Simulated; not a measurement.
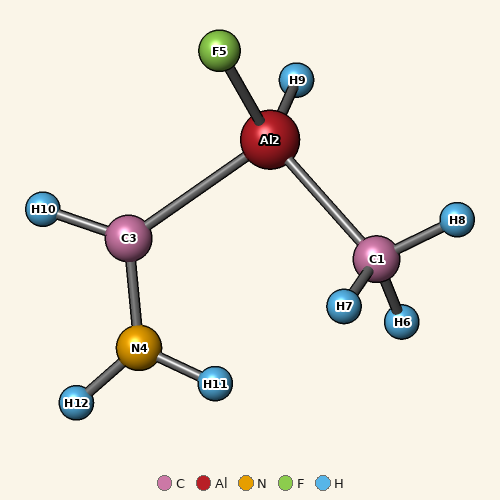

The system is C₂H₇AlFN; the picture shows the reference structure. 
- Coordinates scanned: (1) dihedral C1–Al2–C3–N4; (2) dihedral Al2–C3–N4–H11.
- Nothing is relaxed (all other coordinates rigid).
- The scan uses a 10 × 10 grid.
- All energies are given in kcal/mol relative to the relaxed molecule at the same level.
- The dihedral twists a double bond; near 90° a spin-restricted reference is unreliable.
- These are results of RKS PBE0-D4/def2-SVP, not measurements.

Its coordinates:

```yaml
atoms:
  - { symbol: C, position_ang: [-1.4420, -0.6373, 0.5208] }
  - { symbol: Al, position_ang: [-0.1740, 0.8260, 0.9650] }
  - { symbol: C, position_ang: [1.2355, 0.5964, -0.5578] }
  - { symbol: N, position_ang: [1.2153, -0.4737, -1.2804] }
  - { symbol: F, position_ang: [-0.7696, 2.3943, 0.7186] }
  - { symbol: H, position_ang: [-1.0056, -1.6526, 0.5854] }
  - { symbol: H, position_ang: [-1.9067, -0.5273, -0.4759] }
  - { symbol: H, position_ang: [-2.2778, -0.6413, 1.2418] }
  - { symbol: H, position_ang: [0.7654, 0.6535, 2.2634] }
  - { symbol: H, position_ang: [2.0760, 1.2632, -0.8133] }
  - { symbol: H, position_ang: [0.4650, -1.1523, -1.1284] }
  - { symbol: H, position_ang: [1.8956, -0.7039, -2.0053] }
```

Range: dihedral C1–Al2–C3–N4 from −180 to 144°; dihedral Al2–C3–N4–H11 from −180 to 144°.

### What will the energy surface look like?

The lowest grid point is at dihedral C1–Al2–C3–N4 = 108°, dihedral Al2–C3–N4–H11 = 0°, −1.6 kcal/mol from the relaxed molecule at the same level. Some other grid points that lie below all their computed neighbours, which need not make them true minima: dihedral C1–Al2–C3–N4 = 108°, dihedral Al2–C3–N4–H11 = −180° (1.3 kcal/mol higher); dihedral C1–Al2–C3–N4 = −108°, dihedral Al2–C3–N4–H11 = 0° (1.6 kcal/mol higher); dihedral C1–Al2–C3–N4 = 0°, dihedral Al2–C3–N4–H11 = 0° (1.9 kcal/mol higher). The highest grid point, dihedral C1–Al2–C3–N4 = 0°, dihedral Al2–C3–N4–H11 = 108°, lies 65 kcal/mol above the lowest.

```tsv
dihedral Al2–C3–N4–H11 ↓, dihedral C1–Al2–C3–N4 →	−180	−144	−108	−72	−36	0	36	72	108	144
144	20	19	16	17	19	20	20	19	17	17
108	61	61	57	57	60	63	63	61	59	58
72	54	56	56	52	50	52	53	51	50	52
36	15	14	15	14	12	13	15	13	11	13
0	3	1	0	1	1	0	2	2	−2	0
−36	19	18	15	16	18	19	19	19	17	16
−72	60	60	57	56	59	63	62	60	58	58
−108	54	56	56	53	51	52	54	51	50	52
−144	16	15	16	15	13	14	15	14	12	14
−180	3	2	1	2	2	2	3	2	0	1
```

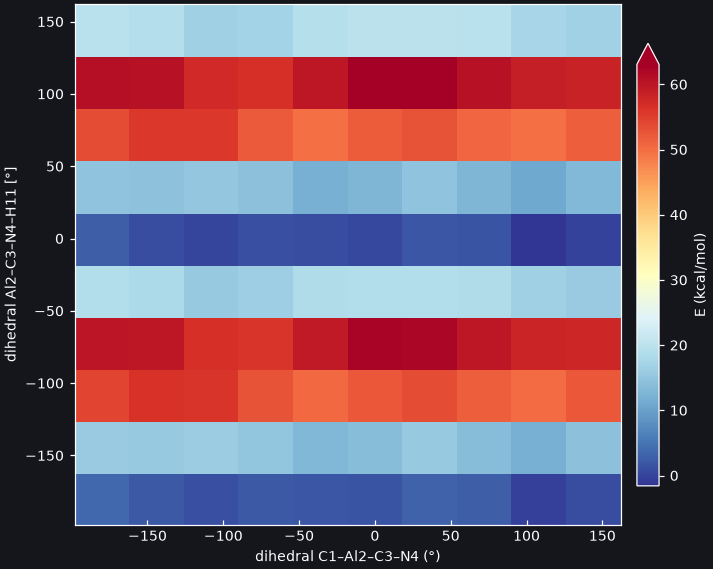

The picture shows one coloured cell a grid point, one colour for all values above the top of the scale.

Each point was launched as `dft run input.yaml --threads 1 --pin off --max-ram 2560MiB --backend cpu --events-out ev --progress --plain --runs-dir out`. Time for the 100 points that were run: 10 min on 1 thread of Arm Neoverse V2, with other jobs on the host.
